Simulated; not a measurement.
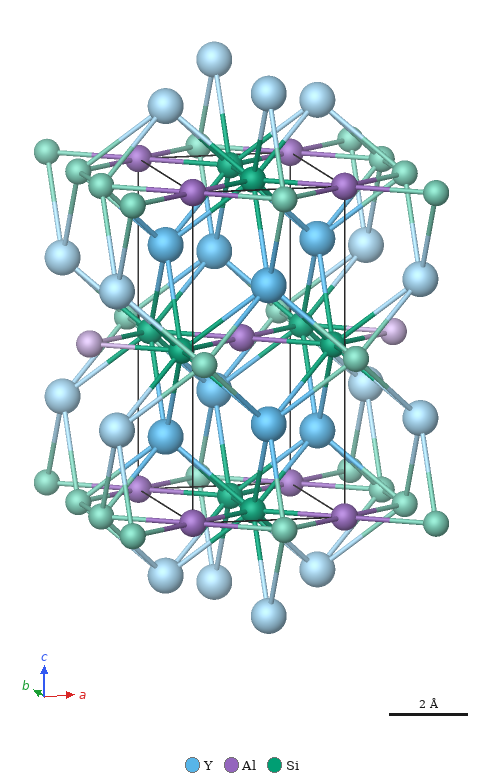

Fig. 1: The structure as given in the input (ball-and-stick view of the cell 2 times as large as that of the calculation, set on its symmetry axes, seen at an oblique angle; neighbours outside the cell are drawn fainter).

## Run report: Y₂AlSi₂, single-point calculation

Y₂AlSi₂ (5 atoms in the cell), computed with DFT, PBEsol, all-electron LAPW, scalar-relativistic, no spin polarisation.

It belongs to a series of runs on one base structure; here: product, LAPW.

### Input
```yaml
crystal:
  lattice:
    - [-2.0236248361, 2.8323953998, 4.3282499607]
    - [2.0236248361, -2.8323953998, 4.3282499607]
    - [2.0236248361, 2.8323953998, -4.3282499607]
  atoms:
    - { symbol: "Y", position: [0.2898824378, 0.7898824378, 0.5] }
    - { symbol: "Y", position: [0.7101175622, 0.2101175622, 0.5] }
    - { symbol: Al, position: [0.0, 0.0, 0.0] }
    - { symbol: Si, position: [0.28876533, 0.5, 0.78876533] }
    - { symbol: Si, position: [0.71123467, 0.5, 0.21123467] }
kpoints:
  mp_grid: { grid: [10, 10, 10] }
scf:
  occupations: { method: fermi_dirac, width: 0.05 }
hamiltonian:
  xc: pbesol
  pseudopotentials: { kind: all_electron, lapw: { basis_error: 0.0005 } }
output:
  forces: true
  stress: true
  eigenvalues: true
```

Run on 2 threads of Arm Neoverse V1, 112 GiB of memory available, shared host.

Command:
```bash
dft run input.yaml --threads 2 --pin off --max-ram 5120MiB --backend cpu --events-out ev --progress --plain --runs-dir out
```

### The program's output
```
LAPW: plane waves up to 7.782 Å⁻¹, error target 5.0e-4 eV per atom; small_component_spin mean_spin; Al in spheres of 1.402 Å, 11 of its electrons in bands, Dirac shells []; Si in spheres of 1.197 Å, 12 of its electrons in bands, Dirac shells []; Y in spheres of 1.402 Å, 29 of its electrons in bands, Dirac shells [] (how accurate: hamiltonian.pseudopotentials.lapw.basis_error, Limitations)
Engine: dft, aarch64-unknown-linux-gnu
Pseudopotentials: kind: all_electron
Pseudopotential: Y, LAPW, valence charge 29, lapw/all_electron/scalar/gaussian/Y, Koelling and Harmon's equation, gaussian nucleus
Pseudopotential: Al, LAPW, valence charge 11, lapw/all_electron/scalar/gaussian/Al, Koelling and Harmon's equation, gaussian nucleus
Pseudopotential: Si, LAPW, valence charge 12, lapw/all_electron/scalar/gaussian/Si, Koelling and Harmon's equation, gaussian nucleus
Functional definition: PBEsol
  exchange = pbesol_x
  correlation = pbesol_c
Crystal: 5 atoms, lattice volume = 99.233 Å³
Basis set: ecut = 230.72080076422588 eV, 765 PW (Γ), FFT grids on a1, a2+a3, a3, exchange–correlation at level 2
Bands: 56, of which v1, the nominal top of the filled ones, is band 47 counted from 1 (46 counted from 0)
Symmetry: 8 space group operations
Space group: Immm (ITA 71), of the structure as read, at distance tolerance 4.6e-5 Å
k-points: 171 of 1000
Non-local potential: Y, projectors of the file, none
Non-local potential: Al, projectors of the file, none
Non-local potential: Si, projectors of the file, none
Initial density: superposition of atomic densities (chi_scale 0.1, normalization cell, long waves kept (reshape's long-wave potential 0.00 eV rms))
Initial wavefunctions: plane waves of lowest kinetic energy (no species holds an atomic orbital)
Functional: x = pbesol(κ = 0.804, μ = 0.12345679012345678), c = pbesol(β = 0.046)
iter 1 solved again at ethr=9.68e-4 eV; its pass at ethr=1.00e-1 eV (dr2=9.00e-1 eV) is discarded
SCF iter   1: F=—  HF=-206486.310460 eV  |F-HF|=—  |Δ(HF+E_count)|=         —  Δρ=2.03e-2  dr2=9.01e-1  ethr=9.68e-4  ⟨swp⟩=2.1  Hψ=60419  notcnv=0
preconditioner: auto → Kerker (q_TF=auto, 2.699 Å⁻¹)  [metal: Δε(μ)=0.020 eV  Ē_g=7.232 eV  σ=0.050 eV  W_gap=0.10  n_scr=36 (ndim 8)  ℏωp=15.4 eV  f_vac=0.000  D(μ)=2.39/eV (n_scr^D=14)]
SCF iter   2: F=—  HF=-206486.101560 eV  |F-HF|=—  |Δ(HF+E_count)|=   2.09e-1  Δρ=1.34e-2  dr2=4.07e-1  ethr=9.68e-4  ⟨swp⟩=2.0  Hψ=29932  notcnv=0
SCF iter   3: F=—  HF=-206486.008275 eV  |F-HF|=—  |Δ(HF+E_count)|=   9.33e-2  Δρ=4.81e-3  dr2=5.97e-2  ethr=4.38e-4  ⟨swp⟩=2.0  Hψ=29392  notcnv=0
iter 4 solved again at ethr=9.29e-7 eV; its pass at ethr=6.42e-5 eV (dr2=8.64e-4 eV) is discarded
SCF iter   4: F=—  HF=-206485.998901 eV  |F-HF|=—  |Δ(HF+E_count)|=         —  Δρ=8.95e-4  dr2=8.68e-4  ethr=9.29e-7  ⟨swp⟩=2.0  Hψ=49673  notcnv=0
the basis was enlarged: its passes take 397.6 KiB over the memory plan, 2 of 2 planned eigensolver slots
SCF iter   5: F=—  HF=-206485.996455 eV  |F-HF|=—  |Δ(HF+E_count)|=   2.45e-3  Δρ=4.81e-4  dr2=2.77e-4  ethr=9.29e-7  ⟨swp⟩=2.7  Hψ=28499  notcnv=0
SCF iter   6: F=—  HF=-206485.996450 eV  |F-HF|=—  |Δ(HF+E_count)|=   4.70e-6  Δρ=2.15e-4  dr2=6.16e-5  ethr=2.98e-7  ⟨swp⟩=2.0  Hψ=28365  notcnv=0
SCF iter   7: F=—  HF=-206485.996448 eV  |F-HF|=—  |Δ(HF+E_count)|=   2.42e-6  Δρ=7.20e-5  dr2=1.05e-5  ethr=6.62e-8  ⟨swp⟩=2.0  Hψ=28364  notcnv=0
SCF iter   8: F=—  HF=-206485.996443 eV  |F-HF|=—  |Δ(HF+E_count)|=   4.54e-6  Δρ=1.45e-5  dr2=3.24e-7  ethr=1.13e-8  ⟨swp⟩=2.0  Hψ=28364  notcnv=0
SCF iter   9: F=—  HF=-206485.996443 eV  |F-HF|=—  |Δ(HF+E_count)|=   7.50e-8  Δρ=9.18e-6  dr2=1.35e-7  ethr=3.49e-10  ⟨swp⟩=2.0  Hψ=28364  notcnv=0
SCF iter  10: F=-206485.996443 eV  HF=-206485.996443 eV  |F-HF|=7.25e-9  |Δ(HF+E_count)|=   2.43e-8  Δρ=2.00e-6  dr2=8.06e-9  ethr=1.45e-10  ⟨swp⟩=2.0  Hψ=28371  notcnv=0
SCF 1 converged in 10 iterations: F = -206485.996443 eV  dr2 = 8.06e-9
```

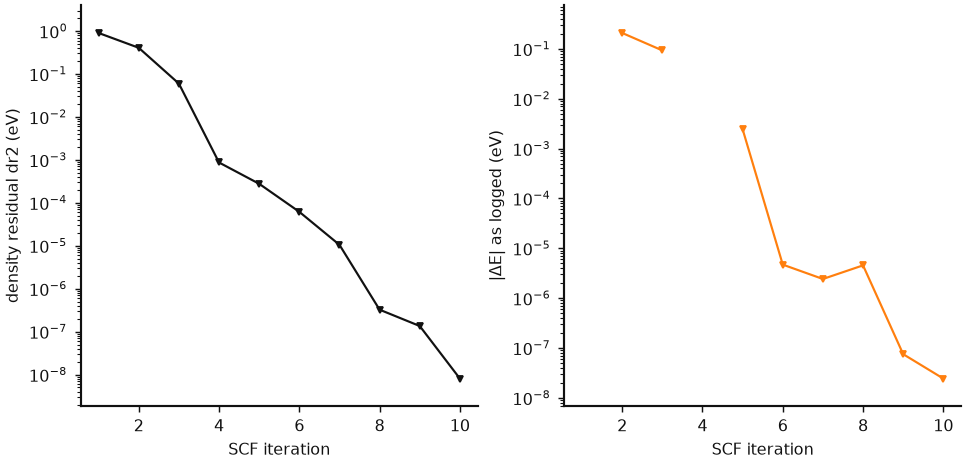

Fig. 2: Convergence of the self-consistent field: density residual dr2 and size of the energy change against the SCF iteration. The residual falls at every step.

```
the search or the solves at the SCF's close seem to have found levels that the self-consistency loop had missed (the run counts 1). By its estimate they hold under 1e-12 electrons; where the run keeps them, the occupations were computed again with them
SCF converged after 10 iterations
Free energy (F): -206485.996443 eV
Harris-Foulkes:  -206485.996443 eV  (|F-HF|=7.25e-9)
Internal energy: -206485.977074 eV  (E = F + TS)
E sigma→0 (E₀):  -206485.986759 eV
Entropy (-TS):   -0.019370 eV (-3.874 meV/atom)
Fermi energy:    11.994722 eV
--- Per-component energies (eV) ---
  E_band       = -9274.445335
  E_kinetic    = 212279.061834
  E_xc         = -7466.169644
  E_electrostatic = -411298.869264  (all electrons and nuclei)
  E_smearing   = -0.019370  (= −TS)
  E_closure    = 0.000000  (closes the sum)
  E_atoms      = -206456.471537  (free atoms, spherical and without spin; not in F)
  Σ components = -206485.996443   (vs F -206485.996443, Δ=0.00e0)
  Basis errors (estimates in eV, not in F): energy 1.4e-4 per atom: plane waves 1.2e-4 (6.6e-5 summed), levels above the bands 2.0e-41, relativity 9.6e-9, radial functions 2.3e-5, core shells 1.1e-11; eigenvalues (radial functions only) 1.7e-6; not estimated: angular momenta, meshes, grids; target (lapw.basis_error) 5.0e-4; muffin-tin radii Al 1.402 Å, Si 1.197 Å, Y 1.402 Å
--- Forces (eV/Å), atoms counted from 1 ---
  atom   1  Y     -0.00000000    -0.00000000     0.00028805
  atom   2  Y      0.00000000     0.00000000    -0.00028805
  atom   3  Al     0.00000000     0.00000000    -0.00000000
  atom   4  Si    -0.00000000     0.00230524     0.00000000
  atom   5  Si     0.00000000    -0.00230524     0.00000000
  max |Σ_I F_I| component: 4.04e-30 eV/Å
--- Stress (GPa, compression-positive) ---
       -0.025443       0.000000       0.000000
        0.000000      -0.026352      -0.000000
        0.000000      -0.000000      -0.009859
  P = ⅓ Tr σ = -0.0206 GPa (-0.206 kbar)
--- Band table (eV; the first three rows and the last of 171) ---
  k-point 0: bands = ["-349.9612", "-349.9612", "-267.9133", "-267.9133", "-267.9072", "-267.9072", "-267.9046", "-267.9046", "-132.7830", "-132.7830", "-132.7805", "-132.7805", "-132.7800", "-132.7800", "-132.7752", "-132.7752", "-132.7747", "-132.7747", "-121.1195", "-121.1180", "-90.6363", "-77.4334", "-77.4208", "-77.3908", "-77.3898", "-77.3614", "-77.3604", "-52.3254", "-52.3227", "-52.2942", "-29.7762", "-29.7125", "-10.0557", "-9.9413", "-9.8640", "-9.8405", "-9.7078", "-9.6462", "1.6578", "5.5142", "6.9907", "9.2622", "9.6430", "10.5396", "10.9287", "11.4216", "11.6076", "13.3138", "15.2146", "15.2720", "15.3999", "15.6003", "16.3297", "16.5330", "16.8692", "17.1299"]
  k-point 1: bands = ["-349.9612", "-349.9612", "-267.9133", "-267.9133", "-267.9072", "-267.9072", "-267.9046", "-267.9046", "-132.7830", "-132.7830", "-132.7805", "-132.7805", "-132.7800", "-132.7800", "-132.7752", "-132.7752", "-132.7747", "-132.7747", "-121.1195", "-121.1180", "-90.6363", "-77.4334", "-77.4208", "-77.3908", "-77.3898", "-77.3614", "-77.3604", "-52.3254", "-52.3227", "-52.2942", "-29.7732", "-29.7146", "-10.0381", "-9.9455", "-9.8724", "-9.8272", "-9.7335", "-9.6607", "1.7913", "5.2980", "7.2422", "9.0432", "9.6832", "10.5218", "11.0752", "11.1779", "11.5589", "13.5888", "14.5405", "15.0443", "15.1007", "15.9072", "16.2605", "16.7902", "17.0391", "17.1399"]
  k-point 2: bands = ["-349.9612", "-349.9612", "-267.9133", "-267.9133", "-267.9072", "-267.9072", "-267.9046", "-267.9046", "-132.7830", "-132.7830", "-132.7805", "-132.7805", "-132.7800", "-132.7800", "-132.7752", "-132.7752", "-132.7747", "-132.7747", "-121.1195", "-121.1180", "-90.6363", "-77.4334", "-77.4208", "-77.3908", "-77.3898", "-77.3614", "-77.3604", "-52.3255", "-52.3227", "-52.2942", "-29.7653", "-29.7199", "-10.0104", "-9.9576", "-9.8700", "-9.8201", "-9.7973", "-9.6770", "2.1718", "4.9196", "7.5073", "8.9017", "9.7798", "10.1885", "10.4676", "11.3827", "11.5627", "13.8480", "14.4630", "14.6504", "15.2742", "15.7730", "15.9934", "16.3969", "17.1824", "17.2752"]
  k-point 170: bands = ["-349.9612", "-349.9612", "-267.9133", "-267.9133", "-267.9072", "-267.9072", "-267.9046", "-267.9046", "-132.7830", "-132.7830", "-132.7805", "-132.7805", "-132.7800", "-132.7800", "-132.7752", "-132.7752", "-132.7747", "-132.7747", "-121.1195", "-121.1180", "-90.6363", "-77.4334", "-77.4208", "-77.3908", "-77.3898", "-77.3614", "-77.3604", "-52.3254", "-52.3227", "-52.2942", "-29.7652", "-29.7231", "-10.0852", "-10.0432", "-9.8875", "-9.7751", "-9.6869", "-9.6270", "2.5880", "6.0620", "6.0646", "7.1398", "10.2140", "10.6764", "10.9496", "12.9642", "13.0672", "13.1186", "13.5801", "13.8450", "14.0080", "14.7044", "15.0578", "16.2248", "16.3232", "17.2849"]
```

### Key numbers

- outcome: converged
- space group (tolerance 0.01 Å): Immm (71)
- electrons in bands (core shells apart): 93
- free energy: −206485.9964 eV
- Fermi energy: 11.995 eV
- pressure: −0.02 GPa
- largest force (length of the vector): 0.002 eV/Å
- wall time: 2 min (CPU time 4 min)
- peak memory: 1.6 GiB
